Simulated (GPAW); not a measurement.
## Cr2N(OH)2 MXene monolayer in an electric field

How does Cr2N(OH)2 MXene monolayer screen a perpendicular field?

Calculated with GPAW 26.7.0; GPAW, PAW setups; layer in a repeated cell with vacuum, relaxation of atoms and in-plane cell, in the first sound run; inputs show where later runs differ.

### Step 1. Starting point

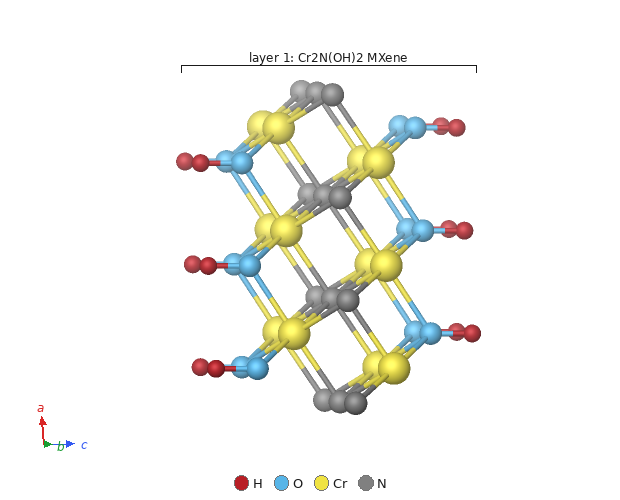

Start, viewed from the side, with the c axis across the page; hydrogen red, oxygen blue, chromium yellow, nitrogen grey. 3×2×1 cells are drawn. Some periodic images of atoms are drawn too.

The cell holds 7 atoms: 2 H, 2 O, 2 Cr and 1 N. Cell: a = 2.764 Å, b = 2.764 Å, c = 22.244 Å, α = 90.0°, β = 90.0°, γ = 120.0°. Vacuum lies along c.

### Step 2. Relaxation

The atoms are relaxed first, since the surface dipole, and with it the work function, follows the positions of the outer layers.

run.py

```python
import json
import numpy as np
from ase import Atoms
from ase.filters import FrechetCellFilter
from ase.optimize import BFGS
from gpaw import GPAW, PW

slab = Atoms(
    ['H', 'O', 'Cr', 'N', 'Cr', 'O', 'H'],
    positions=[
        [-0.00000, 1.59607, 8.00000],
        [-0.00000, 1.59607, 8.98000],
        [1.38224, 0.79804, 10.03094],
        [0.00000, 0.00000, 11.12173],
        [-0.00000, 1.59607, 12.21252],
        [1.38224, 0.79804, 13.26346],
        [1.38224, 0.79804, 14.24346]],
    cell=[[2.76448, 0.0, 0.0], [-1.38224, 2.39411, 0.0], [0.0, 0.0, 22.2435]],
    pbc=[True, True, True],
    magmoms=[0.0, 0.0, 2.0, 0.0, 2.0, 0.0, 0.0])

slab.calc = GPAW(mode=PW(600), xc='PBE', kpts={'size': (12, 12, 1), 'gamma': True},
                 occupations={'name': 'fermi-dirac', 'width': 0.05}, nbands='160%',
                 convergence={'density': 1e-05}, maxiter=200,
                 symmetry={'tolerance': 1e-3}, txt='slab.txt')
result = {}
# The in-plane cell is free; stress needs a cell that repeats along all three vectors
path = []
opt = BFGS(FrechetCellFilter(slab, mask=[1, 1, 0, 0, 0, 1]), maxstep=0.2)
opt.attach(lambda: path.append((slab.get_potential_energy(), slab.positions.tolist(), slab.get_forces().tolist())))
result['relaxed'] = bool(opt.run(fmax=0.02, steps=45))
result['path'] = path
result['cell'] = slab.cell.tolist()
print('in-plane lattice', slab.cell.cellpar().round(4)[[0, 1, 5]])
energy = slab.get_potential_energy()
fermi = slab.calc.get_fermi_level()
v = slab.calc.get_electrostatic_potential().mean((0, 1)) - fermi
n = slab.calc.get_pseudo_density().mean((0, 1))
L = slab.cell[2, 2]
z = np.arange(len(v)) * L / len(v)
low, high = slab.positions[:, 2].min(), slab.positions[:, 2].max()
below, above = np.interp([low - 5.8, high + 5.8], z, v)
slopes = [np.interp(x, z, np.gradient(v, z)) for x in (low - 5.8, high + 5.8)]
eps = np.array([[slab.calc.get_eigenvalues(k, s) for k in range(len(slab.calc.get_ibz_k_points()))]
                for s in range(slab.calc.get_number_of_spins())]) - fermi
top, bottom = eps[eps < 0].max(), eps[eps > 0].min()
dipole = slab.get_dipole_moment()[2]
print(f'energy {energy:.4f} eV, Fermi level {fermi:.4f} eV, dipole {dipole:.5f} e A')
print(f'potential 5.8 A off the faces, from the Fermi level: lower {below:.4f} eV, upper {above:.4f} eV')
print(f'slope of the potential there: lower {slopes[0]:.5f}, upper {slopes[1]:.5f} eV/A')
print(f'nearest levels on the mesh: {top:.4f} and {bottom:.4f} eV')
print('magnetic moment', round(slab.get_magnetic_moment(), 3))
result.update(energy=energy, fermi=fermi, dipole=dipole, below=below, above=above, slopes=slopes, edges=[top, bottom],
              z=z.tolist(), v=v.tolist(), n=n.tolist(), positions=slab.positions.tolist(),
              forces=slab.get_forces(apply_constraint=False).tolist(), moments=slab.get_magnetic_moments().tolist())
json.dump(result, open('result.json', 'w'))
```

Started as:

```console
$ OMP_NUM_THREADS=1 OPENBLAS_NUM_THREADS=1 python run.py
```

The log of the run:

```text
Step          Energy          fmax
BFGS:    0      -47.898060        3.332646
BFGS:    1      -48.292846        2.273032
BFGS:    2      -48.892684        1.771439
BFGS:    3      -49.442340        1.871596
BFGS:    4      -49.728953        1.337274
BFGS:    5      -49.823465        0.606757
BFGS:    6      -49.849004        0.206923
BFGS:    7      -49.853761        0.125006
BFGS:    8      -49.855444        0.143842
BFGS:    9      -49.867740        0.206922
BFGS:   10      -49.889957        0.198322
BFGS:   11      -49.916834        0.157477
BFGS:   12      -49.943915        0.049936
BFGS:   13      -49.947006        0.006424
in-plane lattice [  2.9729   2.9729 120.    ]
energy -49.9354 eV, Fermi level 1.4508 eV, dipole -0.00031 e A
potential 5.8 A off the faces, from the Fermi level: lower 2.0851 eV, upper 2.0875 eV
slope of the potential there: lower -0.00306, upper 0.00188 eV/A
nearest levels on the mesh: -0.0238 and 0.0232 eV
magnetic moment 5.56
```

Wall time 43 min (1 thread of Arm Neoverse V1, shared host); peak memory 0.77 GiB.

This step gave:

```
dipole along the normal                    : -3.09e-4 e·Å
levels nearest the Fermi level on the mesh : -0.02382, 0.02320 eV from the Fermi level
site moments                               : 0.004034, 0.01833, 2.542, -0.01900, 2.542, 0.01833, 0.004034 μB
sum of the site moments                    : 5.110 μB
```

The electrostatic potential energy of an electron (without an applied field's), less the Fermi level, planar mean oscillates, so the rows of the table below give means over windows of 1.41 Å about each position, cut where the curve ends. Its maxima inside the range that stand out by 2 % of the span (Å: eV): 8.1: -0.405, 9.3: -6.64, 10.7: -7.58, 11.6: -7.58, 13.0: -6.63, 14.1: -0.396. Its minima: 7.8: -1.50, 8.8: -11.6, 10.0: -17.7, 11.1: -14.4, 12.3: -17.7, 13.4: -11.6, 14.5: -1.50.

Table of electrostatic potential energy of an electron (without an applied field's), less the Fermi level, planar mean by z; means over each step:

| z (Å) | electrostatic potential energy of an electron (without an applied field's), less the Fermi level, planar mean (eV) |
| --- | --- |
| 0.70 | 2.09 |
| 2.11 | 2.08 |
| 3.52 | 2.07 |
| 4.93 | 1.99 |
| 6.34 | 1.57 |
| 7.75 | -0.636 |
| 9.16 | -9.76 |
| 10.57 | -12.4 |
| 11.98 | -12.6 |
| 13.39 | -6.91 |
| 14.80 | -0.0168 |
| 16.21 | 1.74 |
| 17.62 | 2.03 |
| 19.03 | 2.08 |
| 20.44 | 2.09 |
| 21.85 | 2.09 |

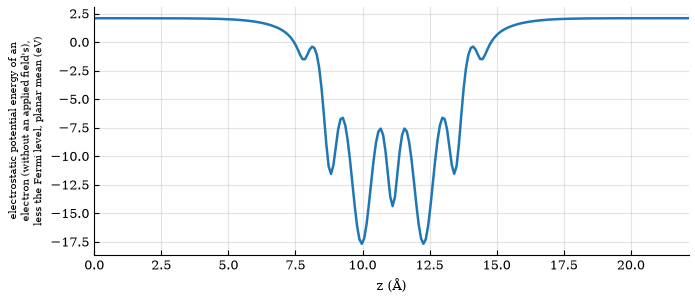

Electrostatic potential energy of an electron (without an applied field's), less the Fermi level, planar mean against z.

The pseudo valence density, planar mean oscillates, so the rows of the table below give means over windows of 1.15 Å about each position, cut where the curve ends. Its maxima inside the range that stand out by 2 % of the span (Å: e/Å³): 8.8: 1.00, 10.1: 0.625, 11.1: 0.775, 12.2: 0.625, 13.4: 1.00. Its minima: 9.5: 0.458, 10.4: 0.515, 11.8: 0.515, 12.7: 0.458.

Table of pseudo valence density, planar mean by z; means over each step:

| z (Å) | pseudo valence density, planar mean (e/Å³) |
| --- | --- |
| 2.88 | 5.7e-5 |
| 4.02 | 2.5e-4 |
| 5.17 | 9.9e-4 |
| 6.33 | 0.00454 |
| 7.47 | 0.0894 |
| 8.62 | 0.676 |
| 9.77 | 0.555 |
| 10.92 | 0.675 |
| 12.07 | 0.569 |
| 13.22 | 0.725 |
| 14.37 | 0.214 |
| 15.52 | 0.0110 |
| 16.67 | 0.00156 |
| 17.82 | 4.0e-4 |
| 18.97 | 9.5e-5 |

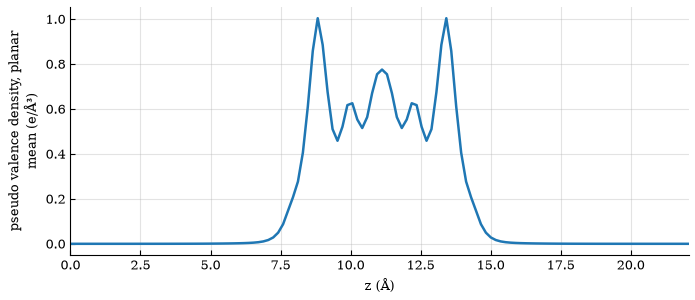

Pseudo valence density, planar mean, plotted against z.

Site moment by atom:

| atom | site moment (μB) |
| --- | --- |
| H1 | 0.00 |
| O2 | 0.02 |
| Cr3 | 2.54 |
| N4 | -0.02 |
| Cr5 | 2.54 |
| O6 | 0.02 |
| H7 | 0.00 |

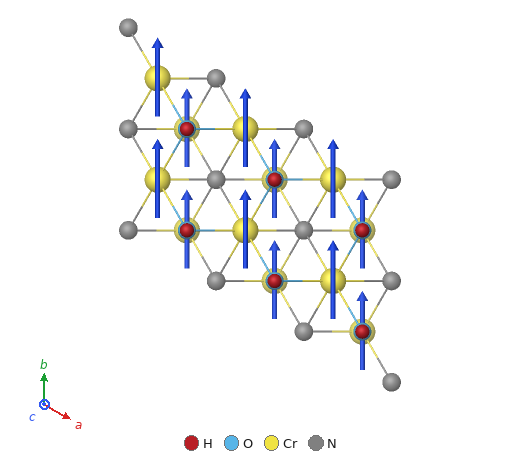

Site moment as arrows, the longest 2.54 μB. Up and down stand for the sign. Arrows give size and sign along the axis of quantisation, drawn up and down the page. 3×2×1 cells are drawn. Some periodic images of atoms are drawn too.

The relaxation lowered the energy of the cell by 2.06 eV (energies extrapolated to zero smearing; the optimiser's log prints free energies). The largest force left on a free atom is 0.0064 eV/Å.

### Step 3. The slab's potential

The work function is the vacuum plateau of the electrostatic potential less the Fermi level; a dipole layer lets the two faces have plateaus of their own.

This step: GPAW, PAW setups; slab in vacuum (GPAW 26.7.0).

The cell differs from the one that the last finished run ended in (c 22.244 → 22.593 Å).

run.py

```python
import json
import numpy as np
from ase import Atoms
from gpaw import GPAW, PW

slab = Atoms(
    ['H', 'O', 'Cr', 'N', 'Cr', 'O', 'H'],
    positions=[
        [-0.00000, 1.71641, 8.00000],
        [0.00000, 1.71641, 8.97563],
        [1.48646, 0.85821, 10.14681],
        [0.00000, -0.00000, 11.29657],
        [-0.00000, 1.71641, 12.44633],
        [1.48646, 0.85821, 13.61750],
        [1.48646, 0.85821, 14.59314]],
    cell=[[2.97292, -0.0, 0.0], [-1.48646, 2.57462, 0.0], [0.0, 0.0, 22.5931]],
    pbc=[True, True, False],
    magmoms=[0.0, 0.0, 2.0, 0.0, 2.0, 0.0, 0.0])

slab.calc = GPAW(mode=PW(500), xc='PBE', kpts={'size': (12, 12, 1), 'gamma': True},
                 occupations={'name': 'fermi-dirac', 'width': 0.05}, nbands='160%',
                 convergence={'density': 1e-05}, maxiter=200,
                 poissonsolver={'dipolelayer': 'xy'},
                 symmetry={'tolerance': 1e-3}, txt='slab.txt')
result = {}
energy = slab.get_potential_energy()
fermi = slab.calc.get_fermi_level()
v = slab.calc.get_electrostatic_potential().mean((0, 1)) - fermi
n = slab.calc.get_pseudo_density().mean((0, 1))
L = slab.cell[2, 2]
z = np.arange(len(v)) * L / len(v)
low, high = slab.positions[:, 2].min(), slab.positions[:, 2].max()
below, above = np.interp([low - 5.8, high + 5.8], z, v)
slopes = [np.interp(x, z, np.gradient(v, z)) for x in (low - 5.8, high + 5.8)]
eps = np.array([[slab.calc.get_eigenvalues(k, s) for k in range(len(slab.calc.get_ibz_k_points()))]
                for s in range(slab.calc.get_number_of_spins())]) - fermi
top, bottom = eps[eps < 0].max(), eps[eps > 0].min()
dipole = slab.get_dipole_moment()[2]
print(f'energy {energy:.4f} eV, Fermi level {fermi:.4f} eV, dipole {dipole:.5f} e A')
print(f'potential 5.8 A off the faces, from the Fermi level: lower {below:.4f} eV, upper {above:.4f} eV')
print(f'slope of the potential there: lower {slopes[0]:.5f}, upper {slopes[1]:.5f} eV/A')
print(f'nearest levels on the mesh: {top:.4f} and {bottom:.4f} eV')
print('magnetic moment', round(slab.get_magnetic_moment(), 3))
result.update(energy=energy, fermi=fermi, dipole=dipole, below=below, above=above, slopes=slopes, edges=[top, bottom],
              z=z.tolist(), v=v.tolist(), n=n.tolist(), positions=slab.positions.tolist(),
              forces=slab.get_forces(apply_constraint=False).tolist(), moments=slab.get_magnetic_moments().tolist())
json.dump(result, open('result.json', 'w'))
```

The log of the run:

```text
energy -48.8001 eV, Fermi level 1.3990 eV, dipole 0.00081 e A
potential 5.8 A off the faces, from the Fermi level: lower 2.0905 eV, upper 2.0786 eV
slope of the potential there: lower -0.00335, upper 0.00335 eV/A
nearest levels on the mesh: -0.0222 and 0.0206 eV
magnetic moment 5.557
```

Wall time 2 min (1 thread); peak memory 0.31 GiB.

This step gave:

```
dipole along the normal                    : 8.07e-4 e·Å
levels nearest the Fermi level on the mesh : -0.02220, 0.02058 eV from the Fermi level
upper work function                        : 2.079 eV
lower work function                        : 2.090 eV
site moments                               : 0.004050, 0.01823, 2.541, -0.01958, 2.541, 0.01823, 0.004050 μB
sum of the site moments                    : 5.107 μB
```

The electrostatic potential energy of an electron (without an applied field's), less the Fermi level, planar mean oscillates, so the rows of the table below give means over windows of 1.41 Å about each position, cut where the curve ends. Its maxima inside the range that stand out by 2 % of the span (Å: eV): 8.3: -0.406, 9.4: -6.58, 10.8: -7.60, 11.8: -7.60, 13.2: -6.59, 14.3: -0.417. Its minima: 8.0: -1.53, 9.0: -11.4, 10.2: -17.7, 11.3: -14.4, 12.4: -17.7, 13.6: -11.4, 14.6: -1.54.

Electrostatic potential energy of an electron (without an applied field's), less the Fermi level, planar mean against z; means over each step:

| z (Å) | electrostatic potential energy of an electron (without an applied field's), less the Fermi level, planar mean (eV) |
| --- | --- |
| 0.70 | 2.09 |
| 2.11 | 2.09 |
| 3.52 | 2.08 |
| 4.93 | 2.02 |
| 6.34 | 1.68 |
| 7.75 | -0.206 |
| 9.16 | -8.10 |
| 10.57 | -12.7 |
| 11.98 | -12.7 |
| 13.39 | -8.41 |
| 14.80 | -0.278 |
| 16.21 | 1.65 |
| 17.62 | 2.00 |
| 19.03 | 2.07 |
| 20.44 | 2.08 |
| 21.85 | 2.08 |

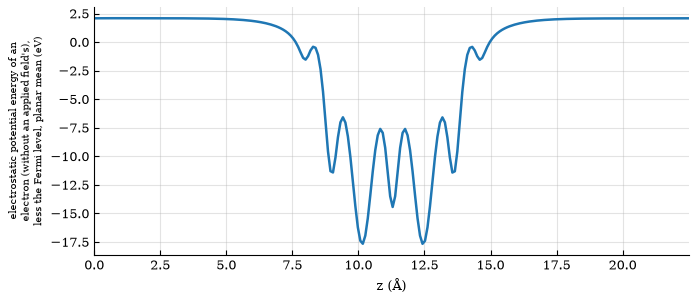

Electrostatic potential energy of an electron (without an applied field's), less the Fermi level, planar mean against z.

The pseudo valence density, planar mean oscillates, so the rows of the table below give means over windows of 1.13 Å about each position, cut where the curve ends. Its maxima inside the range that stand out by 2 % of the span (Å: e/Å³): 9.0: 0.996, 10.2: 0.636, 11.3: 0.771, 12.4: 0.636, 13.6: 0.996. Its minima: 9.6: 0.474, 10.5: 0.517, 12.0: 0.517, 13.0: 0.474.

Table of pseudo valence density, planar mean by z; means over each step:

| z (Å) | pseudo valence density, planar mean (e/Å³) |
| --- | --- |
| 2.82 | 4.1e-5 |
| 3.95 | 1.8e-4 |
| 5.08 | 7.1e-4 |
| 6.21 | 0.00282 |
| 7.34 | 0.0389 |
| 8.47 | 0.495 |
| 9.60 | 0.630 |
| 10.73 | 0.626 |
| 11.86 | 0.625 |
| 12.99 | 0.632 |
| 14.12 | 0.490 |
| 15.25 | 0.0382 |
| 16.38 | 0.00279 |
| 17.52 | 7.1e-4 |
| 18.64 | 1.8e-4 |
| 19.77 | 4.1e-5 |

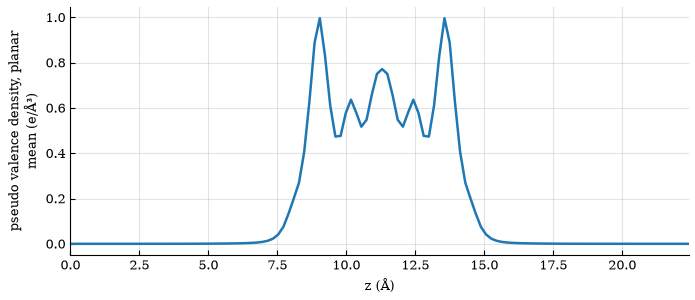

Pseudo valence density, planar mean against z.

Force by atom:

| atom | x (eV/Å) | y (eV/Å) | z (eV/Å) | size |
| --- | --- | --- | --- | --- |
| H1 | 0.000 | 0.000 | -0.100 | 0.100 |
| O2 | 0.000 | 0.000 | 0.084 | 0.084 |
| Cr3 | 0.000 | 0.000 | -0.010 | 0.010 |
| N4 | 0.000 | 0.000 | 0.000 | 0.000 |
| Cr5 | 0.000 | 0.000 | 0.010 | 0.010 |
| O6 | 0.000 | 0.000 | -0.084 | 0.084 |
| H7 | 0.000 | 0.000 | 0.100 | 0.100 |

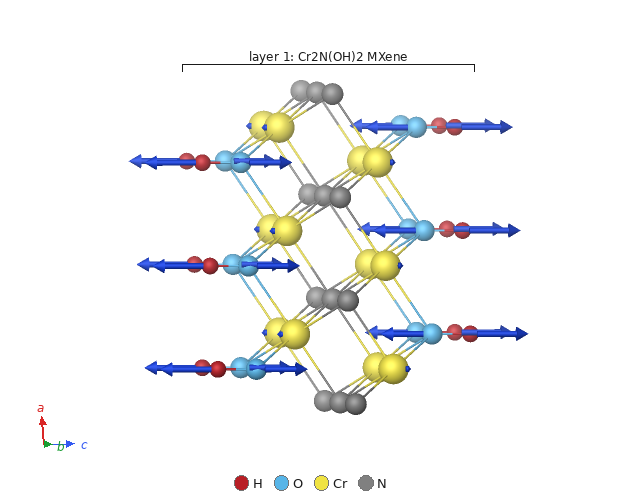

Force as arrows, the longest 0.100 eV/Å. 3×2×1 cells are drawn. Some periodic images of atoms are drawn too.

The potential is flat to 0.003 eV/Å where it is read, so the vacuum is wide enough.

### Step 4. In a field

A uniform field along the normal polarises the slab; the atoms stay fixed, so this is the electronic response alone.

run.py, as its differences from that of step 3:

```diff
@@ -4,2 +4,3 @@
 from gpaw import GPAW, PW
+from gpaw.external import ConstantElectricField
 
@@ -23,2 +24,3 @@
                  poissonsolver={'dipolelayer': 'xy'},
+                 external=ConstantElectricField(-0.2, [0, 0, 1]),
                  symmetry={'tolerance': 1e-3}, txt='slab.txt')
```

The log of the run:

```text
gpaw.KohnShamConvergenceError: Did not converge!  See text output for help.
```

The job ended after 64 min (1 thread; peak memory 0.61 GiB).

The run stopped without converging, so none of its numbers is a property of the system.

### Step 5. Field on

run.py, as its differences from that of step 4:

```diff
@@ -24,3 +24,3 @@
                  poissonsolver={'dipolelayer': 'xy'},
-                 external=ConstantElectricField(-0.2, [0, 0, 1]),
+                 external=ConstantElectricField(-0.1, [0, 0, 1]),
                  symmetry={'tolerance': 1e-3}, txt='slab.txt')
```

The log of the run:

```text
energy -48.8022 eV, Fermi level 1.3920 eV, dipole -0.05344 e A
potential 5.8 A off the faces, from the Fermi level: lower 1.4683 eV, upper 2.7301 eV
slope of the potential there: lower -0.00252, upper 0.00500 eV/A
nearest levels on the mesh: -0.0217 and 0.0205 eV
magnetic moment 5.556
```

It took 14 min on 1 thread; peak memory 0.65 GiB.

This step gave:

```
dipole along the normal                                         : -0.05344 e·Å
levels nearest the Fermi level on the mesh                      : -0.02169, 0.02050 eV from the Fermi level
site moments                                                    : 0.004084, 0.01835, 2.540, -0.01955, 2.541, 0.01807, 0.004005 μB
potential below the slab, the applied field's own ramp left out : 1.468 eV from the Fermi level
potential above the slab, the applied field's own ramp left out : 2.730 eV from the Fermi level
```

The electrostatic potential energy of an electron (without an applied field's), less the Fermi level, planar mean oscillates, so the rows of the table below give means over windows of 1.41 Å about each position, cut where the curve ends. Its maxima inside the range that stand out by 2 % of the span (Å: eV): 8.3: -0.735, 9.4: -6.78, 10.8: -7.65, 11.8: -7.55, 13.2: -6.39, 14.3: -0.0884, 22.0: 2.73. Its minima: 8.0: -1.90, 9.0: -11.7, 10.2: -17.8, 11.3: -14.4, 12.4: -17.5, 13.6: -11.2, 14.6: -1.18.

The electrostatic potential energy of an electron (without an applied field's), less the Fermi level, planar mean by z; means over each step:

| z (Å) | electrostatic potential energy of an electron (without an applied field's), less the Fermi level, planar mean (eV) |
| --- | --- |
| 0.70 | 1.55 |
| 2.11 | 1.47 |
| 3.52 | 1.46 |
| 4.93 | 1.42 |
| 6.34 | 1.14 |
| 7.75 | -0.601 |
| 9.16 | -8.33 |
| 10.57 | -12.7 |
| 11.98 | -12.6 |
| 13.39 | -8.19 |
| 14.80 | 0.112 |
| 16.21 | 2.19 |
| 17.62 | 2.62 |
| 19.03 | 2.71 |
| 20.44 | 2.73 |
| 21.85 | 2.68 |

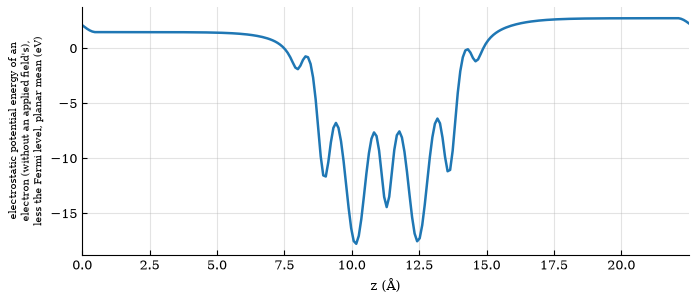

Electrostatic potential energy of an electron (without an applied field's), less the Fermi level, planar mean, plotted against z.

Force by atom:

| atom | x (eV/Å) | y (eV/Å) | z (eV/Å) | size |
| --- | --- | --- | --- | --- |
| H1 | 0.000 | 0.000 | -0.087 | 0.087 |
| O2 | -0.001 | -0.002 | 0.056 | 0.056 |
| Cr3 | 0.000 | 0.001 | 0.009 | 0.009 |
| N4 | 0.000 | 0.000 | -0.011 | 0.011 |
| Cr5 | 0.000 | -0.001 | 0.029 | 0.029 |
| O6 | 0.001 | 0.002 | -0.110 | 0.110 |
| H7 | 0.000 | 0.000 | 0.112 | 0.112 |

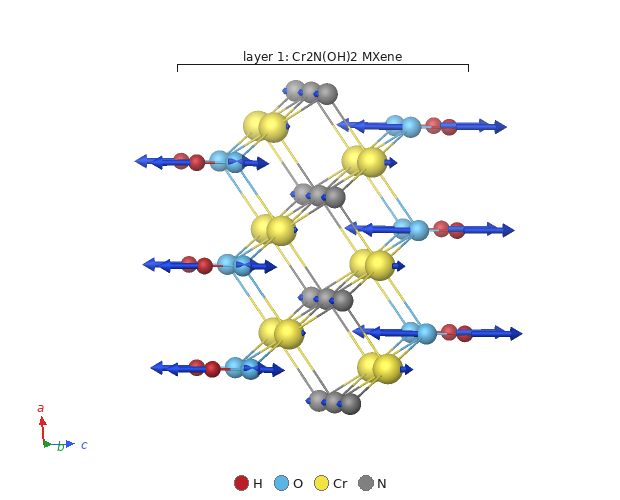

Force as arrows, the longest 0.112 eV/Å. 3×2×1 cells are drawn. Some periodic images of atoms are drawn too.

The dipole is now -0.0534 e Å, against 8.1e-4 in the run without a field.

### Step 6. In a field

run.py, as its differences from that of step 5:

```diff
@@ -24,3 +24,3 @@
                  poissonsolver={'dipolelayer': 'xy'},
-                 external=ConstantElectricField(-0.1, [0, 0, 1]),
+                 external=ConstantElectricField(-0.05, [0, 0, 1]),
                  symmetry={'tolerance': 1e-3}, txt='slab.txt')
```

The log of the run:

```text
energy -48.8002 eV, Fermi level 1.3972 eV, dipole -0.02668 e A
potential 5.8 A off the faces, from the Fermi level: lower 1.7732 eV, upper 2.4033 eV
slope of the potential there: lower -0.00284, upper 0.00404 eV/A
nearest levels on the mesh: -0.0221 and 0.0206 eV
magnetic moment 5.557
```

The job ended after 13 min (1 thread; peak memory 0.65 GiB).

[end of part 1 of 2]

[Logs are printed without paths, hosts, clocks, repeated set-up lines and the standing remarks that a program may print on its own settings, such as how far it seeks lower states.]

[Hosts, paths, dates, database ids (printed as entryN), source tags and the programs' standing remarks are cut or masked in the printed files.]
